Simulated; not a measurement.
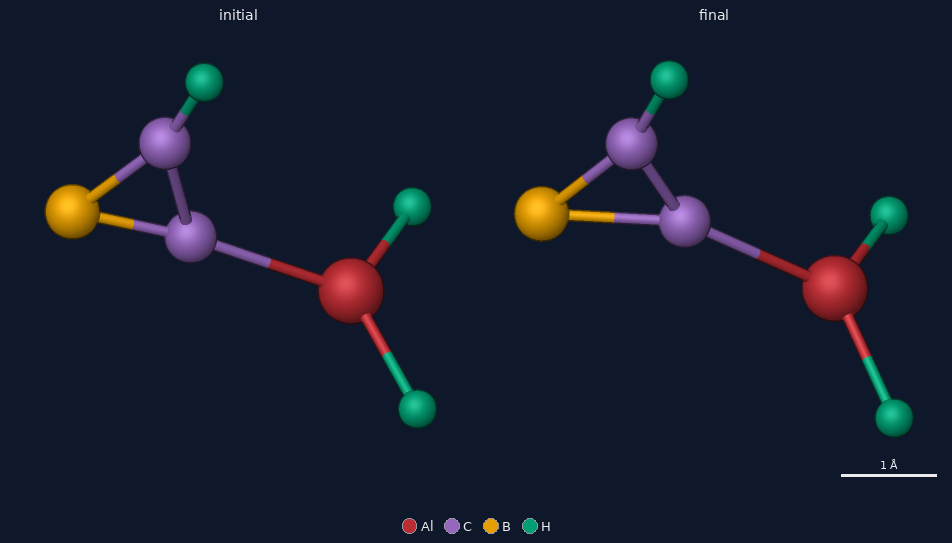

The structure of C2H3AlB (multiplicity 2) before (left) and after (right) a relaxation, at one scale.

Style: ball-and-stick. Shown from a free direction.



All numbers below come from an electronic-structure code, UKS PBE-D4/def2-SVP. (force threshold 0.03 eV/Å; at most 250 steps)

> Summarise the run.

The atom that moves furthest after the best rigid fit is a C atom (0.31 Å). Largest moves by element: C 0.31 Å, H 0.15 Å, Al 0.09 Å, B 0.08 Å. Among the contacts that change: B–C 1.320 → 1.514 Å, C–C 1.547 → 1.388 Å, C–H 1.060 → 1.101 Å, Al–H 1.579 → 1.597 Å. Bond angles that change, for instance: Al–C–C 128.5° → 149.1°, Al–C–B 171.0° → 150.6°, C–C–B 52.0° → 64.1°. The energy falls by 1.138 eV in 9 geometry steps. The largest force component goes from 6.7 to 0.0083 eV/Å.

Time and hardware: the run behind this (7 atoms in its input) took 19 s (wall time) on 2 threads of Arm Neoverse V1. The host was shared, and the program was a development build.
